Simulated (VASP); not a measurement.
# Geometry relaxation of MgTi2N2 (part 1 of 6)

System: MgTi2N2 (P4₂/mnm, 10 atoms in the cell).
Method: Kohn-Sham DFT of a periodic cell, PBE, VASP PAW PBE potentials, recommended, no spin polarisation (VASP 6.6.1).

The structure was built on a prototype by a generator; it need not be a known phase. The run did not end well.

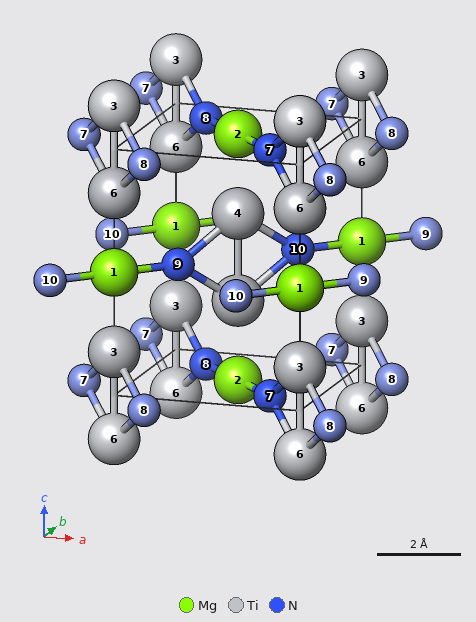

Fig. 1: The starting structure (ball-and-stick view of the cell of the calculation, seen slightly off an axis; neighbours outside the cell are drawn fainter; atoms are numbered from 1 in the order of the input). An atom can appear more than once, as a periodic image.

**INCAR**
```
PREC = Normal
ENCUT = 520
EDIFF = 1E-4
ISMEAR = 0
SIGMA = 0.15
LREAL = Auto
LASPH = T
NELM = 60
ALGO = Fast
ISIF = 3
LWAVE = F
LCHARG = F
GGA = PE
IBRION = 2
NSW = 24
EDIFFG = -0.08
```

**KPOINTS**
```
regular mesh
0
Gamma
  3 3 3
```

**POSCAR**
```
MgTi2N2
1.0
    4.7333318800      0.0000000000      0.0000000000
    0.0000000000      4.7333318800      0.0000000000
    0.0000000000      0.0000000000      6.1359415100
Mg Ti N
2 4 4
Direct
    0.0000000000      0.0000000000      0.5000000000
    0.5000000000      0.5000000000      0.0000000000
    0.0000000000      0.0000000000      0.1768354400
    0.5000000000      0.5000000000      0.6768354400
    0.5000000000      0.5000000000      0.3231645600
    0.0000000000      0.0000000000      0.8231645600
    0.7582383600      0.2417616400      0.0000000000
    0.2417616400      0.7582383600      0.0000000000
    0.2582383600      0.2582383600      0.5000000000
    0.7417616400      0.7417616400      0.5000000000
```

Command:
```bash
cat potpaw_PBE.64/Mg/POTCAR potpaw_PBE.64/Ti_sv/POTCAR potpaw_PBE.64/N/POTCAR > POTCAR
mpirun -np 1 vasp_std > vasp.out
```

**OSZICAR**
```
N       E                     dE             d eps       ncg     rms          rms(c)
DAV:   1     0.100841070975E+04    0.10084E+04   -0.35952E+04   516   0.187E+03
DAV:   2     0.109373392179E+03   -0.89904E+03   -0.88141E+03   516   0.577E+02
DAV:   3    -0.568827396896E+02   -0.16626E+03   -0.16381E+03   827   0.206E+02
DAV:   4    -0.732018702558E+02   -0.16319E+02   -0.16095E+02   800   0.626E+01
DAV:   5    -0.744055430553E+02   -0.12037E+01   -0.11915E+01   824   0.145E+01    0.331E+01
RMM:   6    -0.576626860941E+02    0.16743E+02   -0.15508E+02   735   0.514E+01    0.150E+01
RMM:   7    -0.542107652441E+02    0.34519E+01   -0.13402E+01   626   0.238E+01    0.100E+01
RMM:   8    -0.543565062287E+02   -0.14574E+00   -0.60846E+00   731   0.113E+01    0.166E+00
RMM:   9    -0.544864512686E+02   -0.12995E+00   -0.21746E+00   804   0.591E+00    0.122E+00
RMM:  10    -0.545737706369E+02   -0.87319E-01   -0.84723E-01   840   0.329E+00    0.123E+00
RMM:  11    -0.546172236791E+02   -0.43453E-01   -0.40268E-01   843   0.207E+00    0.184E+00
RMM:  12    -0.546312031891E+02   -0.13980E-01   -0.21013E-01   781   0.206E+00    0.836E-01
RMM:  13    -0.546392240453E+02   -0.80209E-02   -0.13448E-01   809   0.137E+00    0.596E-01
RMM:  14    -0.546463325141E+02   -0.71085E-02   -0.76550E-02   811   0.916E-01    0.593E-01
RMM:  15    -0.546511651208E+02   -0.48326E-02   -0.51979E-02   723   0.671E-01    0.614E-01
RMM:  16    -0.546544982896E+02   -0.33332E-02   -0.35673E-02   685   0.537E-01    0.631E-01
RMM:  17    -0.546578922054E+02   -0.33939E-02   -0.28525E-02   704   0.480E-01    0.790E-01
RMM:  18    -0.546564114282E+02    0.14808E-02   -0.33459E-02   859   0.943E-01    0.104E-01
RMM:  19    -0.546579873990E+02   -0.15760E-02   -0.18849E-02   699   0.412E-01    0.750E-02
RMM:  20    -0.546588393668E+02   -0.85197E-03   -0.95696E-03   581   0.280E-01    0.263E-02
RMM:  21    -0.546596551059E+02   -0.81574E-03   -0.90297E-03   515   0.233E-01    0.228E-02
RMM:  22    -0.546602054413E+02   -0.55034E-03   -0.61655E-03   575   0.207E-01    0.270E-02
RMM:  23    -0.546606995893E+02   -0.49415E-03   -0.55635E-03   456   0.169E-01    0.176E-02
RMM:  24    -0.546610580511E+02   -0.35846E-03   -0.40929E-03   487   0.156E-01    0.152E-02
RMM:  25    -0.546613867700E+02   -0.32872E-03   -0.37346E-03   459   0.146E-01    0.217E-02
RMM:  26    -0.546616281184E+02   -0.24135E-03   -0.28190E-03   391   0.130E-01    0.206E-02
RMM:  27    -0.546618513225E+02   -0.22320E-03   -0.25758E-03   443   0.121E-01    0.182E-02
RMM:  28    -0.546620284107E+02   -0.17709E-03   -0.20786E-03   389   0.110E-01    0.657E-03
RMM:  29    -0.546621828514E+02   -0.15444E-03   -0.18055E-03   332   0.103E-01    0.421E-03
RMM:  30    -0.546623104328E+02   -0.12758E-03   -0.15241E-03   339   0.976E-02    0.461E-03
RMM:  31    -0.546624259214E+02   -0.11549E-03   -0.13828E-03   336   0.939E-02    0.528E-03
RMM:  32    -0.546625170898E+02   -0.91168E-04   -0.11350E-03   321   0.894E-02    0.616E-03
RMM:  33    -0.546626007492E+02   -0.83659E-04   -0.10276E-03   336   0.834E-02    0.712E-03
RMM:  34    -0.546626711023E+02   -0.70353E-04   -0.88128E-04   305   0.806E-02
   1 F= -.54662671E+02 E0= -.54628550E+02  d E =-.546627E+02
       N       E                     dE             d eps       ncg     rms          rms(c)
DAV:   1    -0.104005696095E+03   -0.49343E+02   -0.38823E+03   678   0.617E+02    0.611E+01
RMM:   2    -0.774595419715E+02    0.26546E+02   -0.91178E+02   690   0.203E+02    0.328E+01
RMM:   3    -0.648401951480E+02    0.12619E+02   -0.16790E+02   729   0.748E+01    0.181E+01
RMM:   4    -0.677317430939E+02   -0.28915E+01   -0.12551E+02   783   0.535E+01    0.167E+01
RMM:   5    -0.626946232262E+02    0.50371E+01   -0.22857E+01   747   0.298E+01    0.717E+00
RMM:   6    -0.631359231420E+02   -0.44130E+00   -0.14886E+01   820   0.153E+01    0.358E+00
RMM:   7    -0.636129725079E+02   -0.47705E+00   -0.71190E+00   859   0.104E+01    0.346E+00
RMM:   8    -0.634692174410E+02    0.14376E+00   -0.26980E+00   803   0.692E+00    0.104E+00
RMM:   9    -0.636298403246E+02   -0.16062E+00   -0.19552E+00   865   0.455E+00    0.443E-01
RMM:  10    -0.637084332551E+02   -0.78593E-01   -0.80734E-01   856   0.321E+00    0.669E-01
RMM:  11    -0.637667131274E+02   -0.58280E-01   -0.68917E-01   857   0.277E+00    0.261E-01
RMM:  12    -0.638046779027E+02   -0.37965E-01   -0.42496E-01   846   0.199E+00    0.968E-02
RMM:  13    -0.638375408492E+02   -0.32863E-01   -0.34732E-01   840   0.158E+00    0.118E-01
RMM:  14    -0.638591327516E+02   -0.21592E-01   -0.23065E-01   810   0.130E+00    0.111E-01
RMM:  15    -0.638776158544E+02   -0.18483E-01   -0.19440E-01   774   0.110E+00    0.205E-01
RMM:  16    -0.638907169204E+02   -0.13101E-01   -0.14236E-01   772   0.965E-01    0.113E-01
RMM:  17    -0.639014833655E+02   -0.10766E-01   -0.11475E-01   701   0.805E-01    0.134E-01
RMM:  18    -0.639098151753E+02   -0.83318E-02   -0.88950E-02   661   0.690E-01    0.151E-01
RMM:  19    -0.639167057268E+02   -0.68906E-02   -0.72726E-02   632   0.602E-01    0.182E-01
RMM:  20    -0.639219790773E+02   -0.52734E-02   -0.58217E-02   644   0.540E-01    0.166E-01
RMM:  21    -0.639263843680E+02   -0.44053E-02   -0.47784E-02   586   0.468E-01    0.175E-01
RMM:  22    -0.639301184829E+02   -0.37341E-02   -0.39698E-02   573   0.412E-01    0.191E-01
RMM:  23    -0.639330847538E+02   -0.29663E-02   -0.32328E-02   517   0.365E-01    0.199E-01
RMM:  24    -0.639355374809E+02   -0.24527E-02   -0.27480E-02   595   0.339E-01    0.189E-01
RMM:  25    -0.639375356336E+02   -0.19982E-02   -0.22667E-02   591   0.307E-01    0.174E-01
RMM:  26    -0.639392504782E+02   -0.17148E-02   -0.19247E-02   528   0.270E-01    0.168E-01
RMM:  27    -0.639407386099E+02   -0.14881E-02   -0.16159E-02   501   0.243E-01    0.174E-01
RMM:  28    -0.639420033825E+02   -0.12648E-02   -0.13874E-02   424   0.217E-01    0.178E-01
RMM:  29    -0.639430717659E+02   -0.10684E-02   -0.11659E-02   397   0.199E-01    0.184E-01
RMM:  30    -0.639439987162E+02   -0.92695E-03   -0.10137E-02   414   0.183E-01    0.189E-01
RMM:  31    -0.639447207189E+02   -0.72200E-03   -0.85535E-03   479   0.175E-01    0.184E-01
RMM:  32    -0.639453895807E+02   -0.66886E-03   -0.74592E-03   405   0.157E-01    0.186E-01
RMM:  33    -0.639459589363E+02   -0.56936E-03   -0.62877E-03   372   0.145E-01    0.190E-01
RMM:  34    -0.639464720640E+02   -0.51313E-03   -0.55470E-03   372   0.135E-01    0.196E-01
RMM:  35    -0.639468527592E+02   -0.38070E-03   -0.47245E-03   430   0.129E-01    0.193E-01
RMM:  36    -0.639471352363E+02   -0.28248E-03   -0.41343E-03   475   0.127E-01    0.182E-01
RMM:  37    -0.639473273751E+02   -0.19214E-03   -0.35853E-03   475   0.127E-01    0.164E-01
RMM:  38    -0.639475151710E+02   -0.18780E-03   -0.31808E-03   477   0.120E-01    0.147E-01
RMM:  39    -0.639477438267E+02   -0.22866E-03   -0.26052E-03   393   0.101E-01    0.149E-01
RMM:  40    -0.639479001137E+02   -0.15629E-03   -0.23253E-03   437   0.101E-01    0.142E-01
RMM:  41    -0.639480768597E+02   -0.17675E-03   -0.20200E-03   342   0.911E-02    0.143E-01
RMM:  42    -0.639482293124E+02   -0.15245E-03   -0.17334E-03   314   0.859E-02    0.146E-01
RMM:  43    -0.639483511908E+02   -0.12188E-03   -0.15891E-03   348   0.842E-02    0.145E-01
RMM:  44    -0.639484690600E+02   -0.11787E-03   -0.13735E-03   306   0.802E-02    0.146E-01
RMM:  45    -0.639485752496E+02   -0.10619E-03   -0.12004E-03   298   0.761E-02    0.149E-01
RMM:  46    -0.639486995071E+02   -0.12426E-03   -0.11562E-03   336   0.778E-02    0.155E-01
RMM:  47    -0.639488379773E+02   -0.13847E-03   -0.10105E-03   414   0.850E-02    0.169E-01
RMM:  48    -0.639488991591E+02   -0.61182E-04   -0.85682E-04   295   0.704E-02
   2 F= -.63948899E+02 E0= -.63931103E+02  d E =-.928623E+01
       N       E                     dE             d eps       ncg     rms          rms(c)
DAV:   1    -0.643935497394E+02   -0.44471E+00   -0.28486E+01   639   0.593E+01    0.592E+00
RMM:   2    -0.639298550229E+02    0.46369E+00   -0.47298E+00   615   0.162E+01    0.268E+00
RMM:   3    -0.639525731458E+02   -0.22718E-01   -0.13735E+00   757   0.611E+00    0.125E+00
RMM:   4    -0.639526513307E+02   -0.78185E-04   -0.30360E-01   802   0.270E+00    0.600E-01
RMM:   5    -0.639564808037E+02   -0.38295E-02   -0.10403E-01   815   0.144E+00    0.181E-01
RMM:   6    -0.639611023708E+02   -0.46216E-02   -0.51262E-02   842   0.838E-01    0.196E-01
RMM:   7    -0.639634992540E+02   -0.23969E-02   -0.21741E-02   846   0.539E-01    0.106E-01
RMM:   8    -0.639657295829E+02   -0.22303E-02   -0.18057E-02   788   0.451E-01    0.501E-02
RMM:   9    -0.639665594277E+02   -0.82984E-03   -0.92244E-03   748   0.328E-01    0.312E-02
RMM:  10    -0.639672104934E+02   -0.65107E-03   -0.69090E-03   603   0.244E-01    0.477E-02
RMM:  11    -0.639675947924E+02   -0.38430E-03   -0.42215E-03   560   0.195E-01    0.501E-02
RMM:  12    -0.639679118684E+02   -0.31708E-03   -0.33160E-03   522   0.169E-01    0.522E-02
RMM:  13    -0.639681828018E+02   -0.27093E-03   -0.25130E-03   558   0.161E-01    0.120E-01
RMM:  14    -0.639682353936E+02   -0.52592E-04   -0.17717E-03   564   0.173E-01    0.272E-02
RMM:  15    -0.639683447163E+02   -0.10932E-03   -0.13200E-03   435   0.117E-01    0.158E-02
RMM:  16    -0.639684147209E+02   -0.70005E-04   -0.87011E-04   446   0.971E-02
   3 F= -.63968415E+02 E0= -.63952861E+02  d E =-.930574E+01
       N       E                     dE             d eps       ncg     rms          rms(c)
DAV:   1    -0.641098539904E+02   -0.14151E+00   -0.10114E+01   639   0.340E+01    0.346E+00
RMM:   2    -0.639549671126E+02    0.15489E+00   -0.16268E+00   621   0.961E+00    0.157E+00
RMM:   3    -0.639597426087E+02   -0.47755E-02   -0.44836E-01   716   0.355E+00    0.756E-01
RMM:   4    -0.639601694418E+02   -0.42683E-03   -0.12058E-01   745   0.174E+00    0.358E-01
RMM:   5    -0.639615451102E+02   -0.13757E-02   -0.38458E-02   750   0.926E-01    0.132E-01
RMM:   6    -0.639627050435E+02   -0.11599E-02   -0.17194E-02   776   0.512E-01    0.961E-02
RMM:   7    -0.639634437193E+02   -0.73868E-03   -0.74031E-03   761   0.298E-01    0.534E-02
RMM:   8    -0.639639534190E+02   -0.50970E-03   -0.49469E-03   662   0.214E-01    0.392E-02
RMM:   9    -0.639642061303E+02   -0.25271E-03   -0.26349E-03   558   0.169E-01    0.110E-02
RMM:  10    -0.639643803651E+02   -0.17423E-03   -0.19334E-03   498   0.130E-01    0.222E-02
RMM:  11    -0.639644912368E+02   -0.11087E-03   -0.12598E-03   421   0.104E-01    0.125E-02
RMM:  12    -0.639645723807E+02   -0.81144E-04   -0.99149E-04   420   0.908E-02
   4 F= -.63964572E+02 E0= -.63947724E+02  d E =-.930190E+01
       N       E                     dE             d eps       ncg     rms          rms(c)
DAV:   1    -0.623946271198E+02    0.15699E+01   -0.34520E+02   589   0.206E+02    0.167E+01
RMM:   2    -0.626814052913E+02   -0.28678E+00   -0.43527E+01   629   0.506E+01    0.941E+00
RMM:   3    -0.632231489930E+02   -0.54174E+00   -0.12635E+01   708   0.209E+01    0.258E+00
RMM:   4    -0.634312491168E+02   -0.20810E+00   -0.39485E+00   753   0.102E+01    0.123E+00
RMM:   5    -0.635280568410E+02   -0.96808E-01   -0.14521E+00   797   0.540E+00    0.881E-01
RMM:   6    -0.635831380373E+02   -0.55081E-01   -0.73291E-01   741   0.350E+00    0.496E-01
RMM:   7    -0.636192559735E+02   -0.36118E-01   -0.41395E-01   840   0.209E+00    0.386E-01
RMM:   8    -0.636439841063E+02   -0.24728E-01   -0.26384E-01   846   0.122E+00    0.427E-01
RMM:   9    -0.636613157673E+02   -0.17332E-01   -0.16837E-01   782   0.104E+00    0.805E-01
RMM:  10    -0.636693400661E+02   -0.80243E-02   -0.13284E-01   754   0.142E+00    0.248E-01
RMM:  11    -0.636780646383E+02   -0.87246E-02   -0.97472E-02   804   0.701E-01    0.962E-02
RMM:  12    -0.636840938215E+02   -0.60292E-02   -0.66046E-02   704   0.501E-01    0.124E-01
RMM:  13    -0.636888267676E+02   -0.47329E-02   -0.51550E-02   624   0.405E-01    0.113E-01
RMM:  14    -0.636924915163E+02   -0.36647E-02   -0.40307E-02   565   0.346E-01    0.116E-01
RMM:  15    -0.636954221684E+02   -0.29307E-02   -0.32778E-02   546   0.323E-01    0.102E-01
RMM:  16    -0.636979267897E+02   -0.25046E-02   -0.27652E-02   503   0.273E-01    0.106E-01
RMM:  17    -0.636999802785E+02   -0.20535E-02   -0.22351E-02   473   0.247E-01    0.120E-01
RMM:  18    -0.637017364030E+02   -0.17561E-02   -0.19593E-02   476   0.225E-01    0.119E-01
RMM:  19    -0.637031689090E+02   -0.14325E-02   -0.16046E-02   446   0.207E-01    0.120E-01
RMM:  20    -0.637044303564E+02   -0.12614E-02   -0.14248E-02   460   0.192E-01    0.116E-01
RMM:  21    -0.637054959046E+02   -0.10655E-02   -0.11895E-02   419   0.179E-01    0.118E-01
RMM:  22    -0.637064492255E+02   -0.95332E-03   -0.10742E-02   447   0.168E-01    0.116E-01
RMM:  23    -0.637072689940E+02   -0.81977E-03   -0.90247E-03   395   0.158E-01    0.123E-01
RMM:  24    -0.637080154362E+02   -0.74644E-03   -0.83470E-03   369   0.149E-01    0.124E-01
RMM:  25    -0.637086062620E+02   -0.59083E-03   -0.70380E-03   463   0.144E-01    0.118E-01
RMM:  26    -0.637091557419E+02   -0.54948E-03   -0.65421E-03   445   0.136E-01    0.110E-01
RMM:  27    -0.637096368335E+02   -0.48109E-03   -0.55434E-03   391   0.128E-01    0.109E-01
RMM:  28    -0.637100639068E+02   -0.42707E-03   -0.51959E-03   421   0.125E-01    0.997E-02
RMM:  29    -0.637104396828E+02   -0.37578E-03   -0.44284E-03   419   0.119E-01    0.960E-02
RMM:  30    -0.637107968663E+02   -0.35718E-03   -0.42048E-03   411   0.113E-01    0.878E-02
RMM:  31    -0.637110090969E+02   -0.21223E-03   -0.37957E-03   511   0.144E-01    0.328E-02
RMM:  32    -0.637113128335E+02   -0.30374E-03   -0.34789E-03   391   0.110E-01    0.182E-02
RMM:  33    -0.637115630939E+02   -0.25026E-03   -0.29132E-03   485   0.114E-01    0.692E-03
RMM:  34    -0.637118099856E+02   -0.24689E-03   -0.27377E-03   376   0.921E-02    0.730E-03
RMM:  35    -0.637120052447E+02   -0.19526E-03   -0.22301E-03   386   0.887E-02    0.831E-03
RMM:  36    -0.637122078044E+02   -0.20256E-03   -0.23093E-03   352   0.867E-02    0.108E-02
RMM:  37    -0.637123754865E+02   -0.16768E-03   -0.18983E-03   283   0.789E-02    0.119E-02
RMM:  38    -0.637125426774E+02   -0.16719E-03   -0.19146E-03   303   0.805E-02    0.146E-02
RMM:  39    -0.637126802986E+02   -0.13762E-03   -0.15960E-03   291   0.790E-02    0.152E-02
RMM:  40    -0.637128223687E+02   -0.14207E-03   -0.16542E-03   358   0.796E-02    0.119E-02
RMM:  41    -0.637129400153E+02   -0.11765E-03   -0.13543E-03   304   0.738E-02    0.137E-02
RMM:  42    -0.637130585506E+02   -0.11854E-03   -0.13686E-03   289   0.742E-02    0.164E-02
RMM:  43    -0.637131655710E+02   -0.10702E-03   -0.12366E-03   297   0.730E-02    0.199E-02
RMM:  44    -0.637132632345E+02   -0.97663E-04   -0.11557E-03   275   0.695E-02    0.194E-02
RMM:  45    -0.637133488213E+02   -0.85587E-04   -0.10298E-03   289   0.691E-02    0.188E-02
RMM:  46    -0.637134349958E+02   -0.86174E-04   -0.10274E-03   278   0.678E-02    0.179E-02
RMM:  47    -0.637135092749E+02   -0.74279E-04   -0.89610E-04   290   0.674E-02
   5 F= -.63713509E+02 E0= -.63630705E+02  d E =0.251063E+00
       N       E                     dE             d eps       ncg     rms          rms(c)
DAV:   1    -0.636351066584E+02    0.78328E-01   -0.12358E+02   606   0.134E+02    0.918E+00
RMM:   2    -0.643155418096E+02   -0.68044E+00   -0.15590E+01   636   0.288E+01    0.499E+00
RMM:   3    -0.642047034781E+02    0.11084E+00   -0.32929E+00   688   0.122E+01    0.100E+00
RMM:   4    -0.642840781953E+02   -0.79375E-01   -0.10265E+00   803   0.538E+00    0.637E-01
RMM:   5    -0.643172679576E+02   -0.33190E-01   -0.36240E-01   813   0.293E+00    0.375E-01
RMM:   6    -0.643369883495E+02   -0.19720E-01   -0.18650E-01   851   0.163E+00    0.361E-01
RMM:   7    -0.643466598233E+02   -0.96715E-02   -0.83413E-02   816   0.113E+00    0.192E-01
RMM:   8    -0.643526964990E+02   -0.60367E-02   -0.63215E-02   783   0.841E-01    0.510E-02
RMM:   9    -0.643564909566E+02   -0.37945E-02   -0.40239E-02   774   0.588E-01    0.748E-02
RMM:  10    -0.643588382107E+02   -0.23473E-02   -0.25031E-02   626   0.426E-01    0.926E-02
RMM:  11    -0.643606171585E+02   -0.17789E-02   -0.18787E-02   598   0.350E-01    0.144E-01
RMM:  12    -0.643617706105E+02   -0.11535E-02   -0.13061E-02   625   0.349E-01    0.399E-02
RMM:  13    -0.643627447980E+02   -0.97419E-03   -0.10426E-02   547   0.268E-01    0.369E-02
RMM:  14    -0.643633880305E+02   -0.64323E-03   -0.70176E-03   494   0.223E-01    0.339E-02
RMM:  15    -0.643639363455E+02   -0.54832E-03   -0.59041E-03   499   0.193E-01    0.318E-02
RMM:  16    -0.643643450472E+02   -0.40870E-03   -0.42710E-03   461   0.172E-01    0.502E-02
RMM:  17    -0.643646414011E+02   -0.29635E-03   -0.35333E-03   483   0.175E-01    0.259E-02
RMM:  18    -0.643648877745E+02   -0.24637E-03   -0.27290E-03   452   0.140E-01    0.270E-02
RMM:  19    -0.643650748501E+02   -0.18708E-03   -0.20766E-03   438   0.124E-01    0.233E-02
RMM:  20    -0.643652308402E+02   -0.15599E-03   -0.17442E-03   385   0.111E-01    0.216E-02
RMM:  21    -0.643653588656E+02   -0.12803E-03   -0.14294E-03   345   0.101E-01    0.186E-02
```

Timing: the PBE cell relaxation behind this (10 atoms in its input) lasted 18 min of wall time on one MPI rank of Intel Xeon Platinum 8375C (Ice Lake). The host was shared with other jobs, which can slow a run.
